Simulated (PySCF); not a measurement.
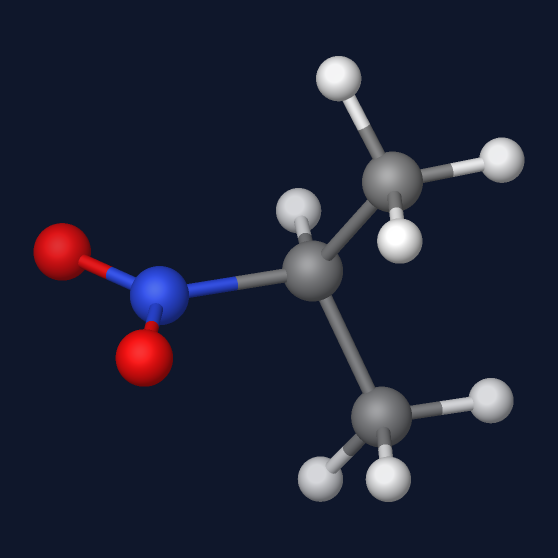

A ball-and-stick model of a molecule. Colours: carbon grey, nitrogen blue, oxygen red, hydrogen white.

The computed structure is the end point of a PBE0-D3(BJ)/def2-TZVP optimisation. No frequency run is at hand to confirm it as a minimum.

Which formula does it have?

Answer. C3H7NO2, 13 atoms: 3 carbon, 7 hydrogen, 1 nitrogen and 2 oxygen.

Give a SMILES string for it.

Answer. CC(C)[N+](=O)[O-]

Does it have rings?

Answer. It has no ring.

More results for the same structure follow; atom numbers are the same in all pictures, views and colours differ.

**Shape**

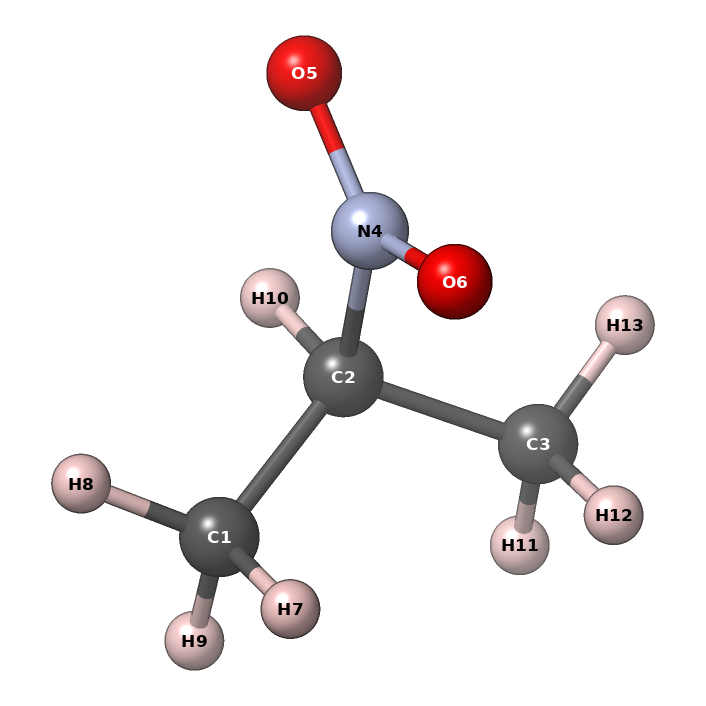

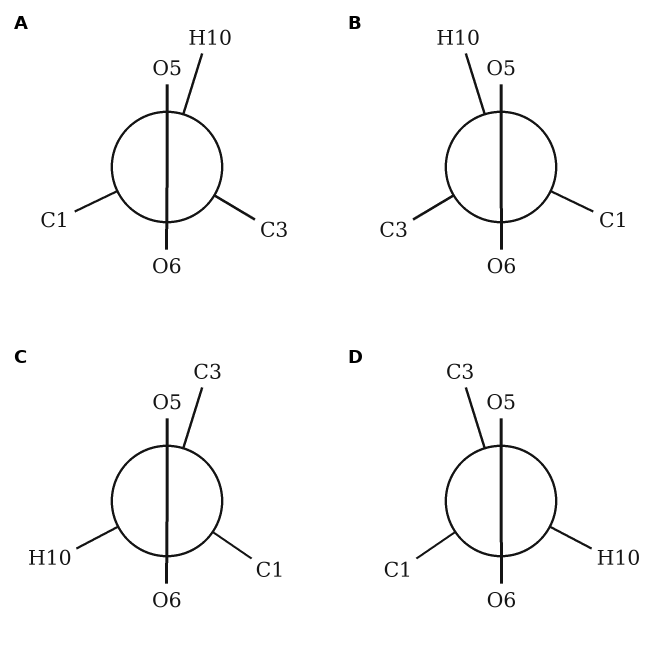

Atoms fade into the background with distance from the viewer. Bonds that would overlap in a projection are set slightly apart. No frequency run is at hand to confirm it as a minimum.

Which Newman projection shows the view along N4–C2, with N4 in front?

Answer. A. The torsion angle O5–N4–C2–C1 is −116°, anticlinal.

**Charges**

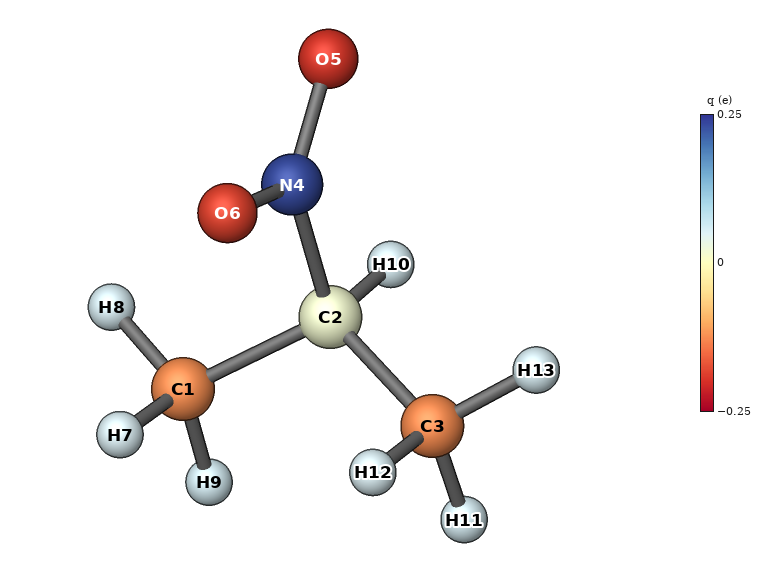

Atoms are coloured by their Hirshfeld charges. No frequency run is at hand to confirm it as a minimum. Level of theory: PBE0/pcSseg-2, gas phase (PySCF 2.14.0).

Which atom carries the highest charge (most positive or least negative)?

Answer. N4 (0.23 e).

And the lowest?

Answer. O5 (−0.19 e).

Give the Hirshfeld charges atom by atom.

```csv
atom,value (e)
C1,−0.12
C2,0.02
C3,−0.12
N4,0.23
O5,−0.19
O6,−0.18
H7,0.05
H8,0.05
H9,0.06
H10,0.05
H11,0.06
H12,0.05
H13,0.05
```

**Electronic properties**

No frequency run is at hand to confirm it as a minimum. Properties computed with ωB97X-D/pcSseg-2 in chloroform (IEF-PCM) (PySCF 2.14.0).

Estimate the HOMO energy (Kohn–Sham orbital).

Answer. −10.66 eV.

Give the HOMO–LUMO gap at this level.

Answer. 10.73 eV.

What is the dipole moment?

Answer. 4.63 D.

**NMR shielding**

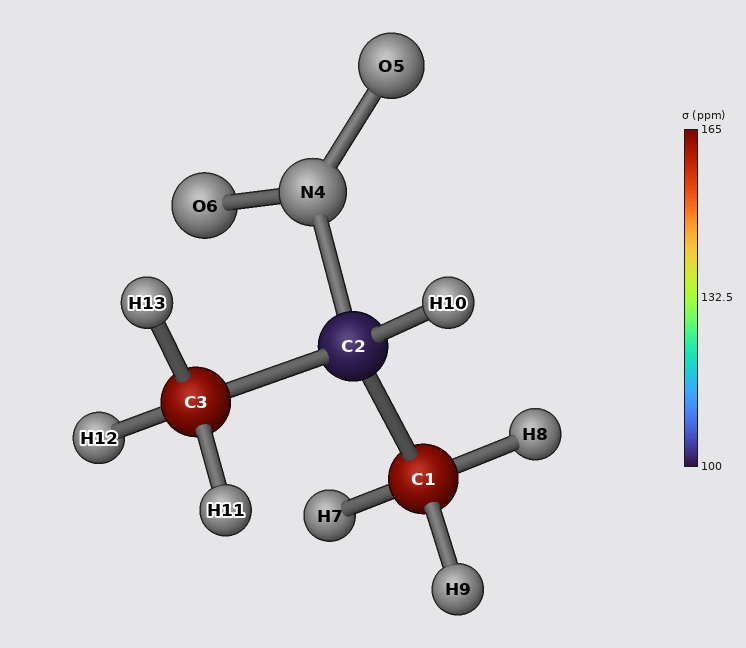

Atoms are coloured by their isotropic NMR shieldings (C only, the others grey). No frequency run is at hand to confirm it as a minimum. Level of theory: GIAO PBE0/pcSseg-2 NMR shielding, non-relativistic, gas phase (PySCF 2.14.0).

List the isotropic NMR shieldings of the C atoms.

| atom | σ (ppm) |
| --- | --- |
| C1 | 162.5 |
| C2 | 101.5 |
| C3 | 162.9 |

Wall times with 13 atoms in the input: PBE0/pcSseg-2 NMR shielding, 51 s; wB97X-D/pcSseg-2 NMR shielding, 60 s; PBE0-D3(BJ)/def2-TZVP geometry optimisation, 3.5 min. They ran on one thread of Intel Xeon Platinum 8488C. This isn't a like-for-like benchmark. The hosts were shared, so the times are rough.
